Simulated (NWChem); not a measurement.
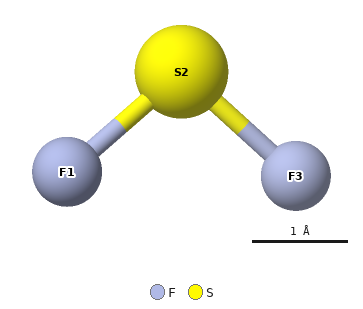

*The input geometry (ball-and-stick view, seen at a tilt; atoms are numbered from 1 in the order of the input).*

Bond lengths as drawn: F–S 1.63 Å.

Single-point calculation of SF2 (part 1 of 3)

SF2 (sulfur difluoride), SMILES FSF, computed with M06-SX/cc-pVDZ, RKS (NWChem 7.3.0).

The geometry comes from this level: GFN2-xTB.

## What the program printed
```
Northwest Computational Chemistry Package (NWChem) 7.3.0
             --------------------------------------------------------

           Job information
           ---------------

    nwchem branch   = 7.3.0
    use scalapack   = T
    input           = m1.nw
    prefix          = m1.
    data base       = ./m1.db
    status          = startup
    nproc           =        1

           Memory information
           ------------------

    heap     =     72089596 doubles =      550.0 Mbytes
    stack    =     72089601 doubles =      550.0 Mbytes
    global   =    144179200 doubles =     1100.0 Mbytes (distinct from heap & stack)
    total    =    288358397 doubles =     2200.0 Mbytes
    verify   = yes
    hardfail = no

           Directory information
           ---------------------

  0 permanent = .
  0 scratch   = .

                                NWChem Input Module
                                -------------------

                                 sulfur difluoride
                                 -----------------

 Scaling coordinates for geometry "geometry" by  1.889725989
 (inverse scale =  0.529177249)

 C2V symmetry detected

                             Geometry "geometry" -> ""
                             -------------------------

 Output coordinates in angstroms (scale by  1.889725989 to convert to a.u.)

  No.       Tag          Charge          X              Y              Z
 ---- ---------------- ---------- -------------- -------------- --------------
    1 F                    9.0000     1.22398542     0.00000000     0.50815458
    2 S                   16.0000     0.00000000     0.00000000    -0.57167390
    3 F                    9.0000    -1.22398542     0.00000000     0.50815458

      Atomic Mass
      -----------

      F                 18.998400
      S                 31.972070

 Effective nuclear repulsion energy (a.u.)     110.8808978148

            Nuclear Dipole moment (a.u.)
            ----------------------------
        X                 Y               Z
 ---------------- ---------------- ----------------
     0.0000000000     0.0000000000     0.0000000000

      Symmetry information
      --------------------

 Group name             C2v
 Group number             16
 Group order               4
 No. of unique centers     2

      Symmetry unique atoms

     1    2

                                Z-matrix (user)
                                --------

 Units are Angstrom for bonds and degrees for angles

      Type          Name      I     J     K     L     M      Value
      ----------- --------  ----- ----- ----- ----- ----- ----------
    1 Stretch                  2     1                       1.63223
    2 Stretch                  3     2                       1.63223
    3 Bend                     3     2     1                97.16102

            XYZ format geometry
            -------------------
     3
 geometry
 F                     1.22398542     0.00000000     0.50815458
 S                     0.00000000     0.00000000    -0.57167390
 F                    -1.22398542     0.00000000     0.50815458

 ==============================================================================
                                internuclear distances
 ------------------------------------------------------------------------------
       center one      |      center two      | atomic units |  angstroms
 ------------------------------------------------------------------------------
    2 S                |   1 F                |     3.08446  |     1.63223
    3 F                |   2 S                |     3.08446  |     1.63223
 ------------------------------------------------------------------------------
                         number of included internuclear distances:          2
 ==============================================================================

 ==============================================================================
                                 internuclear angles
 ------------------------------------------------------------------------------
        center 1       |       center 2       |       center 3       |  degrees
 ------------------------------------------------------------------------------
    1 F                |   2 S                |   3 F                |    97.16
 ------------------------------------------------------------------------------
                            number of included internuclear angles:          1
 ==============================================================================

 Summary of "ao basis" -> "" (spherical)
 ------------------------------------------------------------------------------
       Tag                 Description            Shells   Functions and Types
 ---------------- ------------------------------  ------  ---------------------
 *                          cc-pVDZ                   on all atoms

                                 NWChem DFT Module
                                 -----------------

                                 sulfur difluoride

                      Basis "ao basis" -> "ao basis" (spherical)
                      -----
  [basis functions not shown]

 Summary of "ao basis" -> "ao basis" (spherical)
 ------------------------------------------------------------------------------
       Tag                 Description            Shells   Functions and Types
 ---------------- ------------------------------  ------  ---------------------
 F                          cc-pVDZ                  6       14   3s2p1d
 S                          cc-pVDZ                  8       18   4s3p1d

 Summary of "ao basis" -> "ao basis" (spherical)
 ------------------------------------------------------------------------------
       Tag                 Description            Shells   Functions and Types
 ---------------- ------------------------------  ------  ---------------------
 F                          cc-pVDZ                  6       14   3s2p1d
 S                          cc-pVDZ                  8       18   4s3p1d

      Symmetry analysis of basis
      --------------------------

        a1         19
        a2          5
        b1         14
        b2          8

  int_init: cando_txs set to always be  F
  Caching 1-el integrals

            General Information
            -------------------
          SCF calculation type: DFT
          Wavefunction type:  closed shell.
          No. of atoms     :     3
          No. of electrons :    34
           Alpha electrons :    17
            Beta electrons :    17
          Charge           :     0
          Spin multiplicity:     1
          Use of symmetry is: on ; symmetry adaption is: on
          Maximum number of iterations:  50
          This is a Direct SCF calculation.
          AO basis - number of functions:    46
                     number of shells:    20
          Convergence on energy requested:  1.00D-06
          Convergence on density requested:  1.00D-05
          Convergence on gradient requested:  5.00D-04

              XC Information
              --------------
                      MN12-SX Method XC Functional
                     Hartree-Fock (Exact) Exchange  0.335
                        M06-SX Exchange Functional  1.000
                      M06-SX Correlation Potential  1.000

           Range-Separation Parameters
           ---------------------------
           Alpha           :  0.00
           Beta            :  1.00
           Gamma           :  0.10
           Short-Range HF  :     T

             Grid Information
             ----------------
          Grid used for XC integration:  fine
          Radial quadrature: Mura-Knowles
          Angular quadrature: Lebedev.
          Tag              B.-S. Rad. Rad. Pts. Rad. Cut. Ang. Pts.
          ---              ---------- --------- --------- ---------
          F                   0.50       70           7.0       590
          S                   1.00      123           6.0       770
          Grid pruning is: on
          Number of quadrature shells:   193
          Spatial weights used:  Erf1

          Convergence Information
          -----------------------
          Convergence aids based upon iterative change in
          total energy or number of iterations.
          Levelshifting, if invoked, occurs when the
          HOMO/LUMO gap drops below (HL_TOL):  1.00D-02
          DIIS, if invoked, will attempt to extrapolate
          using up to (NFOCK): 10 stored Fock matrices.

                    Damping(50%)  Levelshifting(0.5)       DIIS
                  --------------- ------------------- ---------------
          dE  on:    start            ASAP                start
          dE off:   15 iters         50 iters            50 iters

      Screening Tolerance Information
      -------------------------------
          Density screening/tol_rho:  1.00D-10
          AO Gaussian exp screening on grid/accAOfunc:  14
          CD Gaussian exp screening on grid/accCDfunc:  20
          XC Gaussian exp screening on grid/accXCfunc:  20
          Schwarz screening/accCoul:  1.00D-08

 Setting tolerance for linear dependence to 1.00D-07

      Superposition of Atomic Density Guess
      -------------------------------------

 Sum of atomic energies:        -596.24530421

      Non-variational initial energy
      ------------------------------

 Total energy =    -596.402847
 1-e energy   =   -1049.189991
 2-e energy   =     341.906247
 HOMO         =      -0.220821
 LUMO         =      -0.022604

      Symmetry analysis of molecular orbitals - initial
      -------------------------------------------------

  Numbering of irreducible representations:

     1 a1          2 a2          3 b1          4 b2

  Orbital symmetries:

     1 a1          2 a1          3 b1          4 a1          5 b1
     6 a1          7 b2          8 a1          9 b1         10 a1
    11 b1         12 a1         13 b2         14 a2         15 b1
    16 a1         17 b2         18 b1         19 a1         20 a1
    21 b1         22 a1         23 b2         24 a2         25 b2
    26 a1         27 a1

   Time after variat. SCF:      0.1
   Time prior to 1st pass:      0.1

 Grid_pts file          = ./m1.gridpts.0
 Record size in doubles =  12289        No. of grid_pts per rec  =   3070
 Max. records in memory =     55        Max. recs in file   = *********

           Memory utilization after 1st SCF pass:
           Heap Space remaining (MW):       37.86            37858516
          Stack Space remaining (MW):       72.09            72089212

   convergence    iter        energy       DeltaE   RMS-Dens  Diis-err    time
 ---------------- ----- ----------------- --------- --------- ---------  ------
 d=50,ls=0.0,diis     1   -597.6420992810 -7.09D+02  2.10D-02  6.80D-01     0.5
 d=50,ls=0.0,diis     2   -597.6690679437 -2.70D-02  4.25D-03  1.03D-01     0.8
 d=50,ls=0.0,diis     3   -597.6918535696 -2.28D-02  1.21D-03  1.13D-02     1.2
 d=50,ls=0.0,diis     4   -597.7027458426 -1.09D-02  6.82D-04  2.97D-03     1.5
 d=50,ls=0.0,diis     5   -597.7082379184 -5.49D-03  3.55D-04  7.61D-04     1.9
  Resetting Diis
 d=50,ls=0.0,diis     6   -597.7109837083 -2.75D-03  1.81D-04  1.92D-04     2.3
 d=50,ls=0.0,diis     7   -597.7123564668 -1.37D-03  1.00D-04  4.81D-05     2.6
 d=50,ls=0.0,diis     8   -597.7130427433 -6.86D-04  4.28D-05  1.08D-05     3.0
 d=50,ls=0.0,diis     9   -597.7133858001 -3.43D-04  2.58D-05  3.44D-06     3.3
 d=50,ls=0.0,diis    10   -597.7135574317 -1.72D-04  1.30D-05  8.21D-07     3.7
 d=50,ls=0.0,diis    11   -597.7136432426 -8.58D-05  6.66D-06  2.08D-07     4.0
 d=50,ls=0.0,diis    12   -597.7136861474 -4.29D-05  3.35D-06  5.20D-08     4.4
 d=50,ls=0.0,diis    13   -597.7137075995 -2.15D-05  1.68D-06  1.30D-08     4.7
 d=50,ls=0.0,diis    14   -597.7137183256 -1.07D-05  8.40D-07  3.25D-09     5.1
  Singularity in Pulay matrix. Error and Fock matrices removed.
  Singularity in Pulay matrix. Error and Fock matrices removed.
  Singularity in Pulay matrix. Error and Fock matrices removed.
 d=50,ls=0.0,diis    15   -597.7137236886 -5.36D-06  4.20D-07  8.12D-10     5.5
  Singularity in Pulay matrix. Error and Fock matrices removed.
  Singularity in Pulay matrix. Error and Fock matrices removed.
  Singularity in Pulay matrix. Error and Fock matrices removed.
  Singularity in Pulay matrix. Error and Fock matrices removed.
  Singularity in Pulay matrix. Error and Fock matrices removed.
 d= 0,ls=0.0,diis    16   -597.7137263701 -2.68D-06  2.10D-07  2.03D-10     5.8
  Singularity in Pulay matrix. Error and Fock matrices removed.
 d= 0,ls=0.0,diis    17   -597.7137290516 -2.68D-06  1.12D-10  2.74D-17     6.2
  Singularity in Pulay matrix. Error and Fock matrices removed.
  Singularity in Pulay matrix. Error and Fock matrices removed.
 d= 0,ls=0.0,diis    18   -597.7137290516  3.41D-13  1.73D-10  6.12D-17     6.6

         Total DFT energy =     -597.713729051618
      One electron energy =    -1048.677904983689
           Coulomb energy =      386.609921273546
    Exchange-Corr. energy =      -46.526643156318
 Nuclear repulsion energy =      110.880897814843

 Numeric. integr. density =       34.000001728818

     Total iterative time =      6.4s

                  Occupations of the irreducible representations
                  ----------------------------------------------

                     irrep           alpha         beta
                     --------     --------     --------
                     a1                8.0          8.0
                     a2                1.0          1.0
                     b1                5.0          5.0
                     b2                3.0          3.0

                       DFT Final Molecular Orbital Analysis
                       ------------------------------------

 Vector    1  Occ=2.000000D+00  E=-8.962033D+01  Symmetry=a1
              MO Center= -8.6D-21, -9.1D-26, -5.7D-01, r^2= 3.6D-03
   Bfn.  Coefficient  Atom+Function         Bfn.  Coefficient  Atom+Function
  ----- ------------  ---------------      ----- ------------  ---------------
    15      0.999994  2 S  s

 Vector    2  Occ=2.000000D+00  E=-2.502783D+01  Symmetry=a1
              MO Center=  2.4D-16,  1.3D-37,  5.1D-01, r^2= 1.5D+00
   Bfn.  Coefficient  Atom+Function         Bfn.  Coefficient  Atom+Function
  ----- ------------  ---------------      ----- ------------  ---------------
     1      0.709162  1 F  s                 33      0.709162  3 F  s

 Vector    3  Occ=2.000000D+00  E=-2.502781D+01  Symmetry=b1
              MO Center=  1.8D-16,  7.3D-18,  5.1D-01, r^2= 1.5D+00
   Bfn.  Coefficient  Atom+Function         Bfn.  Coefficient  Atom+Function
  ----- ------------  ---------------      ----- ------------  ---------------
     1      0.708970  1 F  s                 33     -0.708970  3 F  s

 Vector    4  Occ=2.000000D+00  E=-8.252063D+00  Symmetry=a1
              MO Center=  2.9D-17,  9.2D-18, -5.7D-01, r^2= 7.6D-02
   Bfn.  Coefficient  Atom+Function         Bfn.  Coefficient  Atom+Function
  ----- ------------  ---------------      ----- ------------  ---------------
    16      1.009509  2 S  s

 Vector    5  Occ=2.000000D+00  E=-6.155309D+00  Symmetry=b1
              MO Center=  4.9D-16,  4.5D-19, -5.7D-01, r^2= 6.9D-02
   Bfn.  Coefficient  Atom+Function         Bfn.  Coefficient  Atom+Function
  ----- ------------  ---------------      ----- ------------  ---------------
    19      1.001075  2 S  px

 Vector    6  Occ=2.000000D+00  E=-6.151108D+00  Symmetry=a1
              MO Center= -5.4D-16,  1.1D-16, -5.8D-01, r^2= 6.8D-02
   Bfn.  Coefficient  Atom+Function         Bfn.  Coefficient  Atom+Function
  ----- ------------  ---------------      ----- ------------  ---------------
    21      1.000849  2 S  pz

 Vector    7  Occ=2.000000D+00  E=-6.136902D+00  Symmetry=b2
              MO Center= -4.6D-18, -1.3D-16, -5.7D-01, r^2= 6.8D-02
   Bfn.  Coefficient  Atom+Function         Bfn.  Coefficient  Atom+Function
  ----- ------------  ---------------      ----- ------------  ---------------
    20      1.000622  2 S  py

 Vector    8  Occ=2.000000D+00  E=-1.298606D+00  Symmetry=a1
              MO Center=  2.8D-15, -2.0D-17,  3.8D-01, r^2= 1.6D+00
   Bfn.  Coefficient  Atom+Function         Bfn.  Coefficient  Atom+Function
  ----- ------------  ---------------      ----- ------------  ---------------
     3      0.358437  1 F  s                 35      0.358437  3 F  s
     2      0.318554  1 F  s                 34      0.318554  3 F  s
    17      0.151796  2 S  s                 24      0.078223  2 S  pz
    18      0.074953  2 S  s                  4     -0.050198  1 F  px
    36      0.050198  3 F  px                 6     -0.039805  1 F  pz

 Vector    9  Occ=2.000000D+00  E=-1.260021D+00  Symmetry=b1
              MO Center= -2.2D-15, -3.1D-16,  4.2D-01, r^2= 1.7D+00
   Bfn.  Coefficient  Atom+Function         Bfn.  Coefficient  Atom+Function
  ----- ------------  ---------------      ----- ------------  ---------------
     3      0.380012  1 F  s                 35     -0.380012  3 F  s
     2      0.342666  1 F  s                 34     -0.342666  3 F  s
    22      0.093084  2 S  px                31     -0.048208  2 S  d  1
     6     -0.037695  1 F  pz                38      0.037695  3 F  pz
     4     -0.036138  1 F  px                36     -0.036138  3 F  px
```

The NWChem run behind this (3 atoms in its input) took 7.2 s on one thread of Intel Xeon 6975P-C (Granite Rapids). The command was `nwchem m1.nw > m1.out`. The host was shared with other jobs.
